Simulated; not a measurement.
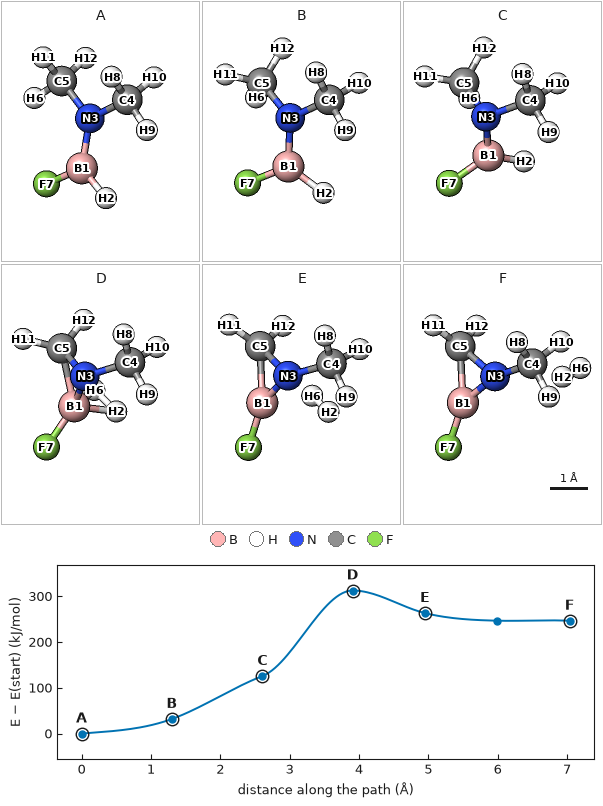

A search for the minimum-energy path of C2H7BFN by the nudged elastic band. Images are numbered from 0 (start) to 6 (end). Frames A to F are images 0, 1, 2, 3, 4, 6. Style: ball-and-stick. Shown from a free direction.

Computed with an electronic-structure code, RKS PBE0-D4/def2-SVP. Settings: 5 movable images; climbing image.

### Describe the mechanism and the energy profile.

Breaking: B1–H2 (1.20 → 1.36 at the top → 3.11 Å), C5–H6 (1.09 → 1.91 at the top → 3.77 Å). Forming: B1–C5 (2.49 → 1.62 at the top → 1.54 Å), H2–H6 (3.78 → 0.94 at the top → 0.75 Å). The highest point, image 3, lies 312.5 kJ/mol above the start and 66.2 kJ/mol above the end; the end is at +246.3 kJ/mol relative to the start. The band converged in 22 iterations. The largest component of the band force went from 5.3 to 0.028 eV/Å. The climbing image converged on the top of the path. The largest force component is 0.35 eV/Å at the start and 0.39 eV/Å at the end; unless such forces sit on atoms held in place, that end is no minimum, and the barrier measured from it can be far off.

The run behind this (12 atoms in its input) took 3.5 min of wall time on 4 threads of Arm Neoverse V1. The command was `dft run in.yaml --threads 4 --pin off --events-out ev --progress --plain --max-ram 9574MiB`. The host was shared, so the time is rough. The program was a development build.
